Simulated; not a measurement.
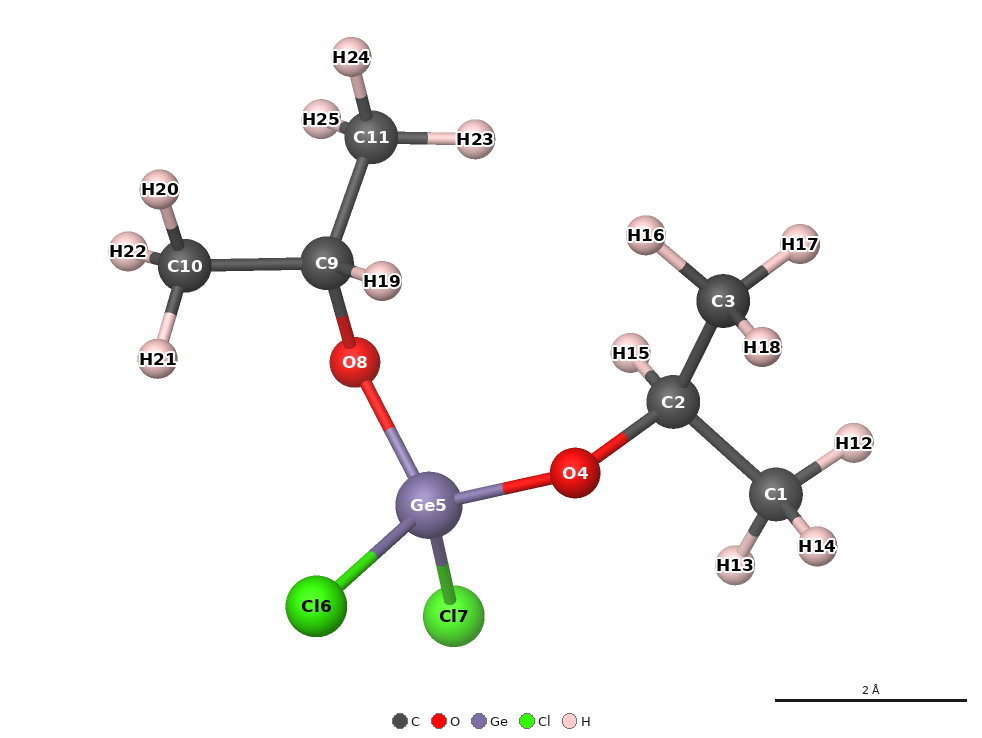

Atoms carry their numbers in the input. Computed geometry: PBE-D4/def2-SVP optimisation. No frequency run is at hand to confirm it as a minimum.

Which atoms are bonded, and how long are the bonds? Leave out bonds to hydrogen.

| bond | length (Å) |
| --- | --- |
| C1–C2 | 1.525 |
| C2–C3 | 1.524 |
| C2–O4 | 1.452 |
| O4–Ge5 | 1.775 |
| Ge5–Cl6 | 2.156 |
| Ge5–Cl7 | 2.156 |
| Ge5–O8 | 1.775 |
| O8–C9 | 1.451 |
| C9–C10 | 1.525 |
| C9–C11 | 1.524 |

Time and hardware: the run behind this (25 atoms in its input) took 7 s on one NVIDIA H100 GPU, with 11 threads of AMD EPYC 7R13. The host was shared, and the program was a development build.
